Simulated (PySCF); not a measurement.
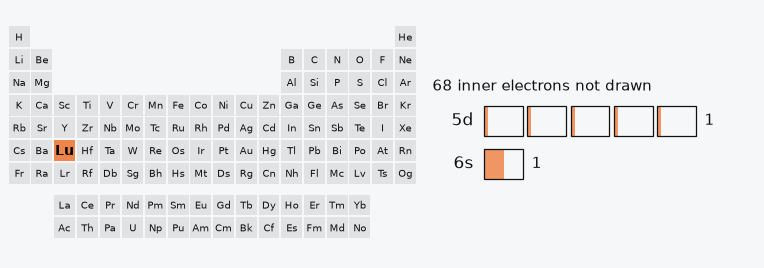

Fig. 1: Left, the place of lutetium in the periodic table; right, the outer shells of the nominal configuration: a box for each of the 2l + 1 orbitals, shaded by the share of the shell that is filled, with the electron count at the right.

# Lu⁺: atomic calculation

System: Lu⁺, configuration 1s2 2s2 2p6 3s2 3p6 3d10 4s2 4p6 4d10 4f14 5s2 5p6 5d1 6s1, multiplicity 3.
Method: unrestricted PBE, x2c-QZVPPall, spin-free X2C-1e, Gaussian nucleus (PySCF).

### Input file
```python
from pyscf import gto, scf, dft, mp, cc
import basis_set_exchange as bse
mol = gto.M(atom="Lu 0 0 0", charge=1, spin=2, symmetry="D2h",
            basis=gto.basis.parse(bse.get_basis("x2c-QZVPPall", elements=["Lu"], fmt="nwchem", header=False)),
            nucmod="G")
mf = dft.UKS(mol, xc="PBE").sfx2c1e()
mf.irrep_nelec = {'Ag': (10, 9), 'B1g': (3, 2), 'B2g': (2, 2), 'B3g': (2, 2), 'Au': (1, 1), 'B1u': (6, 6), 'B2u': (6, 6), 'B3u': (6, 6)}
mf.kernel()
```

The script is an equivalent of what the driver set up; the driver started from orbitals of its own, so the log can be shorter than this script's would be, and it computed the properties (radii, ⟨L²⟩, response) afterwards. It held the occupations shell by shell, which the script's counts by irreducible representation don't always enforce.

The run was one of a batch that the task file lists, launched with:
```bash
OMP_NUM_THREADS=2 python <driver script> TASK.json OUT
```

### Log (extracts)
```
damping factor = 0
level_shift factor = 0
DIIS = <class 'pyscf.scf.diis.CDIIS'>
diis_start_cycle = 1
diis_space = 10
diis_damp = 0
SCF conv_tol = 1e-09
SCF conv_tol_grad = None
number electrons alpha = 36  beta = 34
XC functionals = PBE
    J. P. Perdew, K. Burke, and M. Ernzerhof.,  Phys. Rev. Lett. 77, 3865 (1996)
    J. P. Perdew, K. Burke, and M. Ernzerhof.,  Phys. Rev. Lett. 78, 1396 (1997)
    J. P. Perdew, K. Burke, and M. Ernzerhof.,  Phys. Rev. Lett. 77, 3865 (1996)
    J. P. Perdew, K. Burke, and M. Ernzerhof.,  Phys. Rev. Lett. 78, 1396 (1997)
cycle= 1 E= -14563.3122386297  delta_E= 0.000142  |g|= 1.01  |ddm|= 0.828
cycle= 2 E= -14562.9503359282  delta_E= 0.362  |g|=  2.6  |ddm|= 3.43
cycle= 3 E= -14563.3869362975  delta_E= -0.437  |g|= 0.152  |ddm|= 2.52
cycle= 4 E= -14563.389051792  delta_E= -0.00212  |g|= 0.0144  |ddm|= 0.134
cycle= 5 E= -14563.3890773821  delta_E= -2.56e-05  |g|= 0.00174  |ddm|= 0.0118
cycle= 6 E= -14563.3890779479  delta_E= -5.66e-07  |g|= 1.92e-05  |ddm|= 0.00154
cycle= 7 E= -14563.3890779481  delta_E= -2.06e-10  |g|= 3.72e-06  |ddm|= 5.5e-05
converged SCF energy = -14563.3890779481  <S^2> = 2.0009522  2S+1 = 3.0006347
```

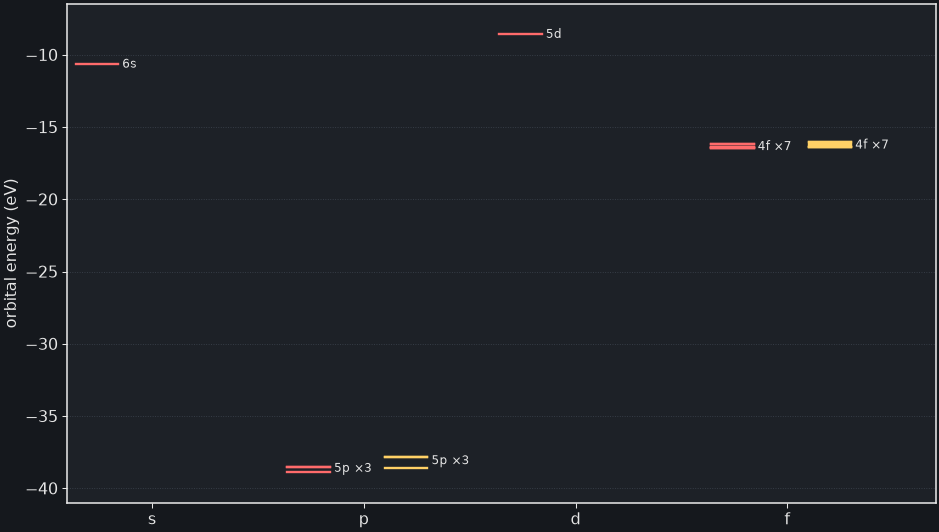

Fig. 2: Orbital energies of the mean field, from the top down to −38.9 eV, by angular momentum, α spin at the left of each column and β at the right; ×n counts the orbitals under one label. Empty levels that the record names by l alone aren't drawn. The highest filled orbital is 5d α at −8.59 eV, the lowest empty one s β at −9.21 eV.

### Summary

| quantity | value |
| --- | --- |
| outcome | converged |
| total energy | −14563.3891 hartree |
| ⟨S²⟩ | 2.001 |
| ⟨L²⟩ | 6.01 |
| SCF iterations | 7 |
| hardware | 2 threads of Arm Neoverse N1, 77 GiB of memory available, shared host |
| wall time | 7.6 s (CPU time 15 s) |

### Remarks

This is not the ground configuration of the species.
